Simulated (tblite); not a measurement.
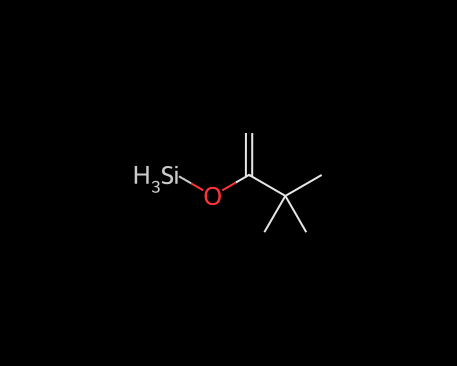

Simulated data, not a measurement (program: tblite).

A structural formula.

### Transcribe the drawing into SMILES.

C=C(O[SiH3])C(C)(C)C

### What is the molecular formula?

C6H14OSi.

Time and hardware: the GFN2-xTB harmonic vibrations run behind this (22 atoms in its input) took 1.5 s on one thread of Arm Neoverse N1, with a peak memory of 0.18 GiB. The host was shared with other jobs, which can slow a run.
